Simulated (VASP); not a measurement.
# VBiO4: structure and properties in VASP

Wanted: the relaxed cell of VBiO4 and its properties. The steps: full relaxation (r2SCAN), density, ELF and potential (r2SCAN), bands along the symmetry lines (r2SCAN), total and projected DOS (r2SCAN) and bands along the symmetry lines (r2SCAN + SOC). The start is a computed cell from the Materials Project.

Calculated with VASP 6.6.1; r2SCAN, spin-polarised from a ferromagnetic start; plane waves and PAW (V_sv, Bi_d, O), in the first sound run; inputs show where later runs differ.

## Step 1: Starting point

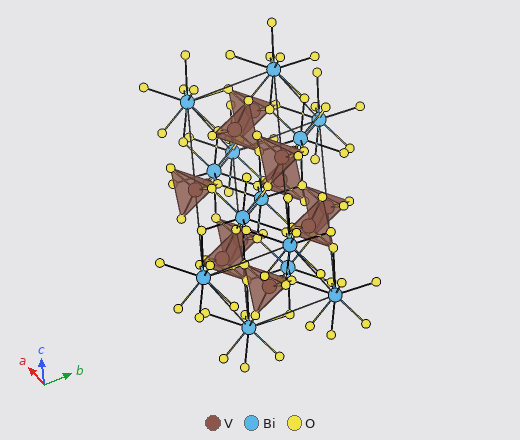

The cell as given, from a free direction (vanadium brown, bismuth blue, oxygen yellow). This picture shows the conventional cell, with its axes. Some periodic images of atoms are drawn too.

Structure file:

```cif
data_structure
_symmetry_space_group_name_H-M 'I4_1/a:1'
_symmetry_Int_Tables_number 88
_cell_length_a 5.1221
_cell_length_b 5.1221
_cell_length_c 11.5921
_cell_angle_alpha 90.000
_cell_angle_beta 90.000
_cell_angle_gamma 90.000
_cell_volume 304.13
loop_
_atom_site_label
_atom_site_type_symbol
_atom_site_symmetry_multiplicity
_atom_site_Wyckoff_symbol
_atom_site_fract_x
_atom_site_fract_y
_atom_site_fract_z
_atom_site_occupancy
V1 V 4 b 0.50000 0.00000 0.25000 1
Bi1 Bi 4 a 0.00000 0.50000 0.25000 1
O1 O 16 f 0.35897 0.74998 0.32913 1
```

## Step 2: Full relaxation (r2SCAN)

Properties are meant for the cell that this level of theory prefers, so cell and atoms are relaxed first (ISIF = 3) until forces and stress are small; EDIFFG sets the threshold. r2SCAN adds the kinetic-energy density, costs more than a GGA and is run with LASPH.

Contents of INCAR:

```
SYSTEM = VBiO4
PREC = Accurate
ENCUT = 520
EDIFF = 1E-06
NELM = 100
ISMEAR = 0
SIGMA = 0.05
LREAL = .FALSE.
ALGO = Normal
METAGGA = R2SCAN
LASPH = .TRUE.
NBANDS = 73
ISPIN = 2
MAGMOM = 2 2 0 0 0 0 0 0 0 0 0 0
LMAXMIX = 4
LORBIT = 11
LWAVE = .FALSE.
LCHARG = .FALSE.
KPAR = 8
IBRION = 2
NSW = 60
ISIF = 3
EDIFFG = -0.01
```

Contents of POSCAR:

```
VBiO4
1.0
   -5.1221058400      0.0000000000      0.0000000000
    0.0000000000      5.1221058400      0.0000000000
    2.5610529200     -2.5610529200     -5.7960647000
V Bi O
2 2 8
Direct
    0.5000000000      0.5000000000      0.0000000000
    0.2500000000      0.7500000000      0.5000000000
    0.0000000000      0.0000000000      0.0000000000
    0.7500000000      0.2500000000      0.5000000000
    0.4380972400      0.3291035000      0.1582524100
    0.0791035000      0.9701551700      0.6582524100
    0.5791489100      0.6880972400      0.6582524100
    0.7201551700      0.8291489100      0.1582524100
    0.0298448300      0.4208510900      0.3417475900
    0.1708510900      0.5619027600      0.8417475900
    0.3119027600      0.9208965000      0.3417475900
    0.6708965000      0.2798448300      0.8417475900
```

Contents of KPOINTS:

```
Automatic mesh
0
Gamma
4 4 4
0 0 0
```

Potentials, in the order of the species: V_sv, Bi_d and O (PBE family, release 64).

Started as:

```sh
> mpirun -np 8 vasp_std
```

What it wrote:

```text
[banner, memory and clock lines left out]
running    8 mpi-ranks, on    1 nodes
 distrk:  each k-point on    1 cores,    8 groups
 distr:  one band on    1 cores,    1 groups

 POSCAR found type information on POSCAR V BiO
 POSCAR found :  3 types and      12 ions
|                                                                             |
|           W    W    AA    RRRRR   N    N  II  N    N   GGGG   !!!           |
|           W    W   A  A   R    R  NN   N  II  NN   N  G    G  !!!           |
|           W    W  A    A  R    R  N N  N  II  N N  N  G       !!!           |
|           W WW W  AAAAAA  RRRRR   N  N N  II  N  N N  G  GGG   !            |
|           WW  WW  A    A  R   R   N   NN  II  N   NN  G    G                |
|           W    W  A    A  R    R  N    N  II  N    N   GGGG   !!!           |
|                                                                             |
|     For optimal performance we recommend to set                             |
|       NCORE = 2 up to number-of-cores-per-socket                            |
|     NCORE specifies how many cores store one orbital (NPAR=cpu/NCORE).      |
|     This setting can greatly improve the performance of VASP for DFT.       |
|     The default, NCORE=1 might be grossly inefficient on modern             |
|     multi-core architectures or massively parallel machines. Do your        |
|     Unfortunately you need to use the default for GW and RPA                |
|     calculations (for HF NCORE is supported but not extensively tested      |
|     yet).                                                                   |
|                                                                             |

|                                                                             |
|               ----> ADVICE to this user running VASP <----                  |
|                                                                             |
|     You enforced a specific xc type in the INCAR file but a different       |
|     [... a line on the potential file left out ...]
|     I HOPE YOU KNOW WHAT YOU ARE DOING!                                     |
|                                                                             |

 LDA part: xc-table for (None), standard interpolation
 POSCAR, INCAR and KPOINTS ok, starting setup
 FFT: planning ... GRIDC
 FFT: planning ... GRID_SOFT
 FFT: planning ... GRID
 WAVECAR not read
 entering main loop
       N       E                     dE             d eps       ncg     rms          rms(c)
DAV:   1     0.141292571567E+04    0.14129E+04   -0.54271E+04  4104   0.172E+03
DAV:   2    -0.193947066725E+02   -0.14323E+04   -0.13283E+04  4288   0.531E+02
DAV:   3    -0.258368319918E+03   -0.23897E+03   -0.22583E+03  4443   0.217E+02
DAV:   4    -0.273891922523E+03   -0.15524E+02   -0.15283E+02  4783   0.584E+01
DAV:   5    -0.274406299608E+03   -0.51438E+00   -0.51386E+00  4984   0.117E+01    0.748E+01
DAV:   6    -0.225774305280E+03    0.48632E+02   -0.81036E+01  4712   0.929E+01    0.341E+01
DAV:   7    -0.224425556535E+03    0.13487E+01   -0.80521E+01  4242   0.779E+01    0.330E+01
DAV:   8    -0.219495654084E+03    0.49299E+01   -0.65159E+00  4270   0.164E+01    0.139E+01
DAV:   9    -0.218524244742E+03    0.97141E+00   -0.14182E+00  4704   0.876E+00    0.462E+00
DAV:  10    -0.218521793061E+03    0.24517E-02   -0.28112E-01  4600   0.346E+00    0.199E+00
DAV:  11    -0.218532285382E+03   -0.10492E-01   -0.19500E-01  4509   0.246E+00    0.166E+00
DAV:  12    -0.218514349137E+03    0.17936E-01   -0.42584E-02  4556   0.160E+00    0.354E-01
DAV:  13    -0.218514700223E+03   -0.35109E-03   -0.79227E-03  5288   0.443E-01    0.185E-01
DAV:  14    -0.218514688278E+03    0.11946E-04   -0.14433E-03  4843   0.259E-01    0.194E-01
DAV:  15    -0.218514629541E+03    0.58737E-04   -0.29373E-04  4636   0.120E-01    0.706E-02
DAV:  16    -0.218514599783E+03    0.29757E-04   -0.55439E-05  4682   0.557E-02    0.137E-02
DAV:  17    -0.218514600846E+03   -0.10621E-05   -0.19356E-05  4087   0.240E-02    0.203E-02
DAV:  18    -0.218514600325E+03    0.52067E-06   -0.34910E-06  3754   0.169E-02
   1 F= -.21851460E+03 E0= -.21851460E+03  d E =-.218515E+03  mag=    -0.0000
 curvature:   0.00 expect dE= 0.000E+00 dE for cont linesearch  0.000E+00
 trial: gam= 0.00000 g(F)=  0.172E-01 g(S)=  0.340E-03 ort = 0.000E+00 (trialstep = 0.100E+01)
 search vector abs. value=  0.175E-01
 bond charge predicted
       N       E                     dE             d eps       ncg     rms          rms(c)
DAV:   1    -0.218522810823E+03   -0.82100E-02   -0.47537E+00  4088   0.862E+00    0.111E+00
DAV:   2    -0.218530523773E+03   -0.77130E-02   -0.18022E-01  4586   0.291E+00    0.264E+00
DAV:   3    -0.218520455390E+03    0.10068E-01   -0.12191E-02  4251   0.927E-01    0.157E+00
DAV:   4    -0.218517791724E+03    0.26637E-02   -0.72535E-03  4430   0.518E-01    0.481E-01
DAV:   5    -0.218517669939E+03    0.12179E-03   -0.70116E-04  4653   0.150E-01    0.258E-01
DAV:   6    -0.218517574535E+03    0.95404E-04   -0.19791E-04  4518   0.125E-01    0.219E-02
DAV:   7    -0.218517570202E+03    0.43329E-05   -0.29598E-05  4970   0.424E-02    0.980E-03
DAV:   8    -0.218517570272E+03   -0.69685E-07   -0.27937E-06  3980   0.744E-03
   2 F= -.21851757E+03 E0= -.21851757E+03  d E =-.296995E-02  mag=    -0.0000
[...]
3 F= -.21851992E+03 E0= -.21851992E+03  d E =-.532217E-02  mag=     0.0000
[...]
4 F= -.21852051E+03 E0= -.21852051E+03  d E =-.589045E-03  mag=     0.0000
[...]
5 F= -.21852136E+03 E0= -.21852136E+03  d E =-.144186E-02  mag=    -0.0000
[...]
6 F= -.21852136E+03 E0= -.21852136E+03  d E =-.144091E-02  mag=     0.0000
[...]
7 F= -.21852143E+03 E0= -.21852143E+03  d E =-.685359E-04  mag=     0.0000
[...]
8 F= -.21852152E+03 E0= -.21852152E+03  d E =-.153894E-03  mag=     0.0000
 curvature:  -1.92 expect dE=-0.172E-03 dE for cont linesearch -0.646E-07
 trial: gam= 0.92809 g(F)=  0.815E-04 g(S)=  0.792E-05 ort = 0.179E-05 (trialstep = 0.730E+00)
 search vector abs. value=  0.175E-03
 bond charge predicted
       N       E                     dE             d eps       ncg     rms          rms(c)
DAV:   1    -0.218521539695E+03   -0.22905E-04   -0.25404E-02  4250   0.634E-01    0.929E-02
DAV:   2    -0.218521554679E+03   -0.14984E-04   -0.54252E-04  4153   0.104E-01    0.766E-02
DAV:   3    -0.218521552556E+03    0.21239E-05   -0.29479E-05  4560   0.490E-02    0.177E-02
DAV:   4    -0.218521548800E+03    0.37554E-05   -0.15293E-05  4336   0.355E-02    0.178E-02
DAV:   5    -0.218521548238E+03    0.56221E-06   -0.34439E-06  3674   0.139E-02
   9 F= -.21852155E+03 E0= -.21852155E+03  d E =-.309447E-04  mag=    -0.0000
 trial-energy change:   -0.000031  1 .order   -0.000034   -0.000067   -0.000002
 step:   0.7527(harm=  0.7527)  dis= 0.00076  next Energy=  -218.521552 (dE=-0.343E-04)
 reached required accuracy - stopping structural energy minimisation
```

Run time: 8.4 min. Hardware: 8 MPI ranks of Intel Xeon 6975P-C (Granite Rapids), shared host; peak memory 4.6 GiB; 61 min of CPU time.

The logs omit lines about the potential files and the build; timing stands in the text.

OUTCAR, selected parts (step 2):

```text
ion  position               nearest neighbor table
   1  0.500  0.500  0.000-   8 1.73  12 1.73  10 1.73   5 1.73
   2  0.250  0.750  0.500-   6 1.73   9 1.73   7 1.73  11 1.73
   3  0.000  0.000  0.000-   5 2.42  10 2.42   8 2.42  12 2.42   6 2.47   9 2.47  11 2.47   7 2.47
                             4 3.87   4 3.87   4 3.87   4 3.87
   4  0.750  0.250  0.500-   7 2.42  11 2.42   9 2.42   6 2.42   8 2.47  12 2.47   5 2.47  10 2.47
                             3 3.87   3 3.87   3 3.87   3 3.87
   5  0.438  0.329  0.158-   1 1.73   3 2.42   4 2.47
   6  0.079  0.970  0.658-   2 1.73   4 2.42   3 2.47
   7  0.579  0.688  0.658-   2 1.73   4 2.42   3 2.47
   8  0.720  0.829  0.158-   1 1.73   3 2.42   4 2.47
   9  0.030  0.421  0.342-   2 1.73   4 2.42   3 2.47
  10  0.171  0.562  0.842-   1 1.73   3 2.42   4 2.47
  11  0.312  0.921  0.342-   2 1.73   4 2.42   3 2.47
  12  0.671  0.280  0.842-   1 1.73   3 2.42   4 2.47

  LATTYP: Found a body centered tetragonal cell.
 ALAT       =     5.1221058400
 C/A-ratio  =     2.2631569441

 Subroutine GETGRP returns: Found  8 space group operations
 (whereof  4 operations were pure point group operations)

The static configuration has the point symmetry S_4 .
 The point group associated with its full space group is C_4h.

 Found     14 irreducible k-points:

   k-points           NKPTS =     14   k-points in BZ     NKDIM =     14   number of bands    NBANDS=     73

   dimension x,y,z NGX =    40 NGY =   40 NGZ =   54
   dimension x,y,z NGXF=    80 NGYF=   80 NGZF=  108

   ENCUT  =  520.0 eV  38.22 Ry    6.18 a.u.   9.52  9.52 12.71*2*pi/ulx,y,z

   NELECT =     104.0000    total number of electrons

 k-points in reciprocal lattice and weights: Automatic mesh
   0.00000000  0.00000000  0.00000000       0.016
   0.25000000  0.00000000 -0.00000000       0.125
   0.50000000  0.00000000 -0.00000000       0.062
   0.25000000  0.25000000 -0.00000000       0.125
   0.50000000  0.25000000 -0.00000000       0.125
   0.25000000  0.50000000  0.25000000       0.125
  -0.25000000  0.25000000  0.00000000       0.062
   0.50000000  0.50000000 -0.00000000       0.031
   0.00000000  0.00000000  0.25000000       0.031
[...]
0.50000000  0.50000000  0.25000000       0.031
   0.00000000  0.00000000  0.50000000       0.016

 average (electrostatic) potential at core
       1 -80.9746       2 -80.9746       3-112.1649       4-112.1649       5 -73.2010
       6 -73.2010       7 -73.2010       8 -73.2010       9 -73.2010      10 -73.2010
      11 -73.2010      12 -73.2010

 E-fermi :   4.6882

 spin component 1
 k-point     1 :       0.0000    0.0000    0.0000
  band No.  band energies     occupation
    ...
     48       2.8158      1.00000
     49       3.4989      1.00000
     50       3.7238      1.00000
     51       3.7238      1.00000
     52       3.9579      1.00000
     53       7.1678      0.00000
     54       7.6241      0.00000
     55       7.8661      0.00000
     56       8.1256      0.00000
     57       8.8731      0.00000
    ...

 k-point     2 :       0.2500    0.0000   -0.0000
  band No.  band energies     occupation
    ...
     48       3.1418      1.00000
     49       3.5770      1.00000
     50       3.6123      1.00000
     51       3.6821      1.00000
     52       4.0422      1.00000
     53       7.1986      0.00000
     54       7.5246      0.00000
     55       7.6679      0.00000
     56       7.8066      0.00000
     57       8.5609      0.00000
    ...

 k-point     3 :       0.5000    0.0000   -0.0000
  band No.  band energies     occupation
    ...
     48       3.2273      1.00000
     49       3.3100      1.00000
     50       3.4380      1.00000
     51       3.9189      1.00000
     52       4.3407      1.00000
     53       6.9318      0.00000
     54       7.3730      0.00000
     55       7.7761      0.00000
     56       7.7835      0.00000
     57       8.5086      0.00000
    ...

 k-point     4 :       0.2500    0.2500   -0.0000
  band No.  band energies     occupation
    ...
     48       3.2453      1.00000
     49       3.3997      1.00000
     50       3.6061      1.00000
     51       3.7683      1.00000
     52       4.1929      1.00000
     53       7.2315      0.00000
     54       7.4505      0.00000
     55       7.7064      0.00000
     56       7.9483      0.00000
     57       8.3607      0.00000
    ...

 k-point     5 :       0.5000    0.2500   -0.0000
  band No.  band energies     occupation
    ...
     48       3.2480      1.00000
     49       3.2981      1.00000
     50       3.4731      1.00000
     51       3.9458      1.00000
     52       4.4010      1.00000
     53       7.0414      0.00000
     54       7.5946      0.00000
     55       7.7688      0.00000
     56       7.7843      0.00000
     57       8.3060      0.00000
    ...

 k-point     6 :       0.2500    0.5000    0.2500
  band No.  band energies     occupation
    ...
     48       3.1276      1.00000
     49       3.2722      1.00000
     50       3.5553      1.00000
     51       3.8730      1.00000
     52       4.3754      1.00000
     53       7.1672      0.00000
     54       7.4453      0.00000
     55       7.7707      0.00000
     56       7.9325      0.00000
     57       8.1185      0.00000
    ...

  Total        0.0781299      0.0781299      0.0157891      0.0000087      0.0000000      0.0000000
  in kB        0.8190864      0.8190864      0.1655272      0.0000913      0.0000000      0.0000000
  external PRESSURE =       0.6012334 kB  Pullay stress =       0.0000000 kB

  energy-cutoff  :      520.00
  volume of cell :      152.83
      direct lattice vectors                 reciprocal lattice vectors
    -5.128886877  0.000001128  0.000000000    -0.194974080  0.000000043 -0.086063274
     0.000001128  5.128886877 -0.000000000     0.000000043  0.194974080 -0.086063274
     2.564442875 -2.564444003 -5.809679044    -0.000000000 -0.000000000 -0.172126548

 POSITION                                       TOTAL-FORCE (eV/Angst)
 -----------------------------------------------------------------------------------
      0.00000      0.00000     -5.80968        -0.000000     -0.000000      0.000000
      0.00000      2.56444     -2.90484        -0.000000     -0.000000      0.000000
     -2.56444      2.56444     -5.80968        -0.000000     -0.000000      0.000000
     -2.56444      0.00000     -2.90484        -0.000000     -0.000000      0.000000
     -1.84750      1.28759     -0.91829        -0.001821     -0.005776      0.001725
      1.27686      3.28139     -3.82313         0.005776     -0.001821      0.001725
     -1.27685      1.84750     -3.82313        -0.005776      0.001821      0.001725
     -3.28139      3.84130     -0.91829         0.001821      0.005776      0.001725
      0.71695      1.28759     -1.98655        -0.001821     -0.005776     -0.001725
      1.27686      0.71695     -4.89139         0.005776     -0.001821     -0.001725
     -0.71694      3.84130     -1.98655         0.001821      0.005776     -0.001725
     -1.27686     -0.71695     -4.89139        -0.005776      0.001821     -0.001725
 -----------------------------------------------------------------------------------
    total drift:                                0.000000      0.000000      0.000000

  FREE ENERGIE OF THE ION-ELECTRON SYSTEM (eV)
  ---------------------------------------------------
  free  energy   TOTEN  =      -218.5215482379 eV

  energy  without entropy=     -218.5215482379  energy(sigma->0) =     -218.52154824

 reached required accuracy - stopping structural energy minimisation

 total charge
# of ion       s       p       d       tot
------------------------------------------
    1        2.390   6.420   3.164  11.975
    2        2.390   6.420   3.164  11.975
    3        1.668   0.662  10.010  12.340
    4        1.668   0.662  10.010  12.340
    5        1.588   3.458   0.000   5.045
    6        1.588   3.458   0.000   5.045
    7        1.588   3.458   0.000   5.045
    8        1.588   3.458   0.000   5.045
    9        1.588   3.458   0.000   5.045
   10        1.588   3.458   0.000   5.045
   11        1.588   3.458   0.000   5.045
   12        1.588   3.458   0.000   5.045
--------------------------------------------------
tot         20.818  41.826  26.349  88.993

 magnetization (x)
# of ion       s       p       d       tot
------------------------------------------
    1       -0.000  -0.000   0.000   0.000
    2       -0.000  -0.000   0.000   0.000
    3       -0.000   0.000   0.000  -0.000
    4       -0.000   0.000   0.000  -0.000
    5       -0.000  -0.000   0.000  -0.000
    6       -0.000  -0.000   0.000  -0.000
    7       -0.000  -0.000   0.000  -0.000
    8       -0.000  -0.000   0.000  -0.000
    9       -0.000  -0.000   0.000  -0.000
   10       -0.000  -0.000   0.000  -0.000
   11       -0.000  -0.000   0.000  -0.000
   12       -0.000  -0.000   0.000  -0.000
--------------------------------------------------
tot         -0.000  -0.000   0.000  -0.000

[... 1 further part left out ...]
```

The moments of the start collapse, so the state is non-magnetic; other starts or orders were not tried. The gap is read on the k-mesh alone, so it is an upper bound where the band edges lie off the mesh. The PAW data sets were made with PBE, which is usual practice but a small mismatch for other functionals. The run keeps the 8 symmetry operations of its start, so it cannot find a distortion of lower symmetry.

The steps of the relaxation:

```tsv
step	energy less that of the first step (eV)	largest force (eV/Å)	pressure (GPa)	volume (Å³)
1	0.0000	0.2111	0.15	152.07
2	-0.0030	0.1713	1.06	152.33
3	-0.0053	0.0294	0.70	152.22
4	-0.0059	0.0159	-0.55	153.42
5	-0.0068	0.0152	-0.02	152.90
6	-0.0068	0.0154	-0.01	152.88
7	-0.0068	0.0129	0.00	152.88
8	-0.0069	0.0145	-0.01	152.85
9	-0.0069	0.0063	0.06	152.83
```

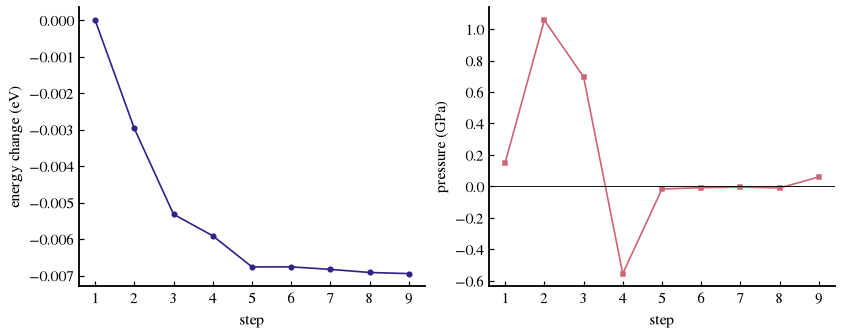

Energy and pressure along the relaxation.

```tsv
conventional cell, symmetrised	before	after	change
a (Å)	5.122	5.129	+0.1 %
b (Å)	5.122	5.129	+0.1 %
c (Å)	11.592	11.619	+0.2 %
volume (Å³/atom)	12.67	12.74	+0.5 %
```

Final coordinates:

```xyz
12
Lattice="-5.1289 0.0000 0.0000 0.0000 5.1289 0.0000 2.5644 -2.5644 -5.8097" Properties=species:S:1:pos:R:3 pbc="T T T"
V    -2.5644    2.5644    0.0000
V     0.0000    2.5644   -2.9048
Bi    0.0000    0.0000    0.0000
Bi   -2.5644    0.0000   -2.9048
O    -1.8475    1.2876   -0.9183
O     1.2769    3.2814   -3.8231
O    -1.2769    1.8475   -3.8231
O    -3.2814    3.8413   -0.9183
O     0.7169    1.2876   -1.9865
O     1.2769    0.7169   -4.8914
O    -0.7169    3.8413   -1.9865
O    -1.2769   -0.7169   -4.8914
```

A gap read on the k-mesh alone can miss the band edges.

Numbers from this step:

| Quantity | Value |
| --- | --- |
| electrons | 104 |
| bands | 73 |
| irreducible k-points | 14 |
| symmetry operations | 8 |
| free energy (TOTEN) | -218.5215 eV |
| Fermi energy | 4.688 eV |
| pressure | 0.06012 GPa |
| metallic | no |
| valence top at k | 0.5, 0.25, 0 |
| conduction bottom at k | 0.5, 0, 0 |
| least direct gap at k | 0.5, 0, 0.25 |
| SCF cycles over all ionic steps | 71 |
| gap on the k-mesh | 2.531 eV |
| least direct gap on the k-mesh | 2.540 eV |

The spin moment in the PAW sphere vanishes on all atoms.

It ends with a largest force of 0.006 eV/Å and a pressure of 0.06 GPa.

(Continued in part 2 of 4.)

[Lines on the potential files, build, host, timing and source positions are cut from VASP's logs without a mark.]

[Logs are printed without paths, hosts, clocks, repeated set-up lines and the standing remarks that a program may print on its own settings, such as how far it seeks lower states.]

[Hosts, paths, dates, database ids (printed as entryN), source tags and the programs' standing remarks are cut or masked in the printed files.]

[A measured line is paired with the nearest computed mode of its activity, which favours agreement.]

[In band tables of VASP the shares of atoms and orbitals are scaled to a sum of 1 inside the atoms' spheres.]
